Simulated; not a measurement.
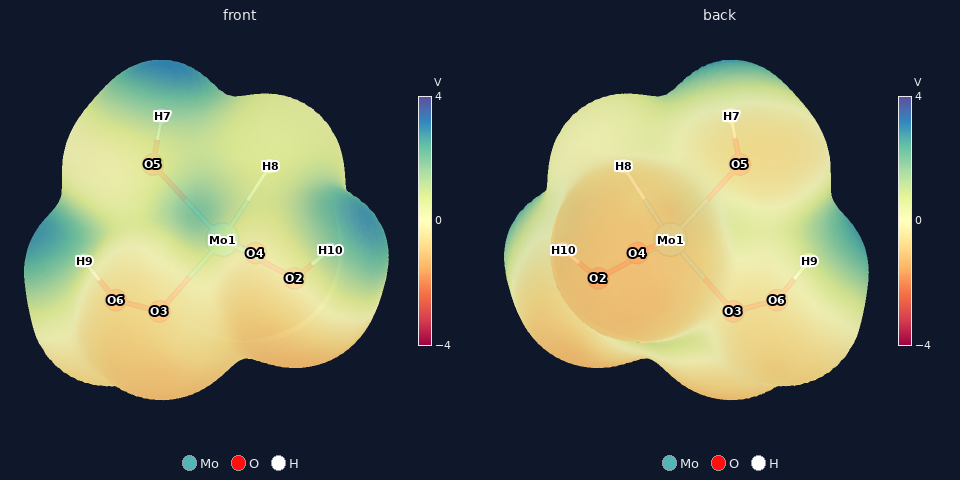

Figure 1: H4MoO5. The molecular electrostatic potential painted on the density surface at 0.002 e/bohr³, seen from the front and from behind; the colour scale runs from red (negative) to blue (positive).

Geometry: PBE-D4/def2-SVP; core potentials replace the inner electrons of Mo.

Theory: RKS PBE0-D4/def2-TZVP.

```xyz
10

Mo   -0.2635    0.3169    0.0527
O    -0.2286    1.4549   -1.4686
O    -0.5870   -1.1237   -1.2600
O    -1.5280    0.9442    0.9728
O     0.8840   -0.6927    1.2044
O    -1.1110   -1.8323   -0.0959
H     1.7450   -0.3716    1.5242
H     0.9948    1.4170    0.4022
H    -0.3081   -2.2980    0.2537
H     0.4023    2.1853   -1.5853
```

> Where is the surface potential most negative and most positive?

The most negative region (about −1.3 V) lies over O2, the most positive (about +3.1 V) over H7. O2 is a likely acceptor of a hydrogen bond.

Run time: a run of the PBE0-D4/def2-TZVP single point behind this (10 atoms in its input) took 2.6 s of wall time on 4 threads of Arm Neoverse V2. The host was shared with other jobs. The program was a development build.
